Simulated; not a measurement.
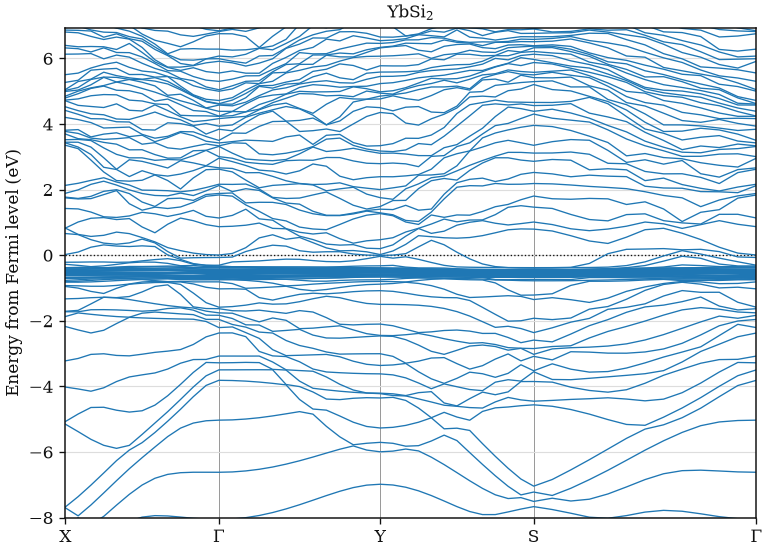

Band structure. Energies are counted from the Fermi level.

The material is a (100) slab cut from YbSi2 (P6/mmm), ended by Si above and Yb below, 12 atoms in the cell.

DFT PBEsol, scalar-relativistic, plane waves, PAW, no spin polarisation, 9×9×1 k mesh.

Q: Metal, semiconductor or insulator?

A: A metal: bands cross the Fermi level along this path.

Q: By band count a gap could open at this filling. What closes it?

A: The last band that the electron count would fill rises to 0.32 eV above the Fermi level between X and Γ, leaving holes there, and the next band dips to 0.38 eV below it at S, holding electrons: an overlap of 0.69 eV.

Spin-orbit coupling is left out, which matters for Yb.

Run time: the PBEsol single point behind this (12 atoms in its input) took 5.4 min (wall time) on 2 threads of Arm Neoverse V2, with a peak memory of 1.9 GiB. The host was shared with other jobs. The program was a development build.
